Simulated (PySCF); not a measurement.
System: C$_{3}$H$_{13}$NSi$_{3}$.

```yaml
atoms:
  - { symbol: C, position_ang: [-2.4652, 2.3991, 0.5253] }
  - { symbol: C, position_ang: [-2.4562, 1.1121, 0.2210] }
  - { symbol: Si, position_ang: [-0.9509, 0.1778, -0.4226] }
  - { symbol: N, position_ang: [-1.5965, -1.2638, -1.1174] }
  - { symbol: C, position_ang: [0.2036, -0.3738, 0.9840] }
  - { symbol: Si, position_ang: [1.7180, -1.3924, 0.4529] }
  - { symbol: Si, position_ang: [3.1105, -0.2283, -0.9711] }
  - { symbol: H, position_ang: [-1.5865, 3.0131, 0.4077] }
  - { symbol: H, position_ang: [-3.3409, 2.9062, 0.9034] }
  - { symbol: H, position_ang: [-3.3699, 0.5470, 0.3603] }
  - { symbol: H, position_ang: [-0.1915, 1.0494, -1.3445] }
  - { symbol: H, position_ang: [-0.9615, -2.0039, -1.3666] }
  - { symbol: H, position_ang: [-2.3221, -1.1869, -1.8113] }
  - { symbol: H, position_ang: [-0.3732, -0.9502, 1.7070] }
  - { symbol: H, position_ang: [0.5470, 0.5149, 1.5143] }
  - { symbol: H, position_ang: [2.4131, -1.8259, 1.6792] }
  - { symbol: H, position_ang: [1.2326, -2.6428, -0.1612] }
  - { symbol: H, position_ang: [2.9192, 1.2251, -0.9196] }
  - { symbol: H, position_ang: [4.5296, -0.4556, -0.6764] }
  - { symbol: H, position_ang: [2.9354, -0.6102, -2.3771] }
```

Geometry: GFN2-xTB.

The calculation used PBE0/pcSseg-1, SCF density, gas phase, non-relativistic (PySCF).

> What will maps of the electron density and electron localisation function show?

Si–N (1.73 Å): the density is about 1.1 e/Å³ at the midpoint; the ELF peaks at about 0.90 between the atoms, as expected for a shared but strongly polarised pair.
C–Si (1.88 Å): ρ is about 0.95 e/Å³ halfway; the ELF peaks at about 1 between the atoms: a shared electron pair.
N–H (1.01 Å): ρ at the midpoint is about 2.8 e/Å³; the ELF climbs to about 1 towards the hydrogen, as it does in any bond to H (a covalent bond by its length).

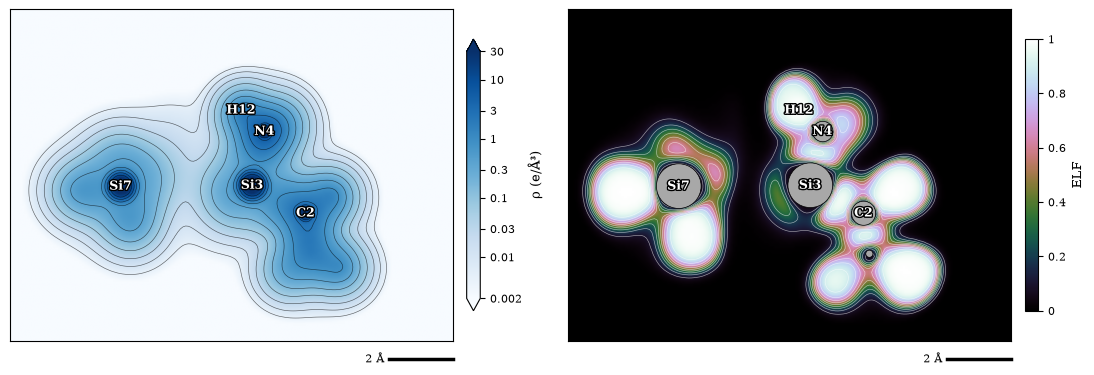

Computed electron density and electron localisation function on the plane of atoms C2, Si3 and N4, in this order. Grey discs cover the atomic cores in the ELF map. 

The PBE0/pcSseg-1 NMR shielding run behind this (20 atoms in its input) needed 2.1 min on one thread of Intel Xeon at 2.5 GHz, with a peak memory of 0.91 GiB. The host was shared with other jobs, which can slow a run.
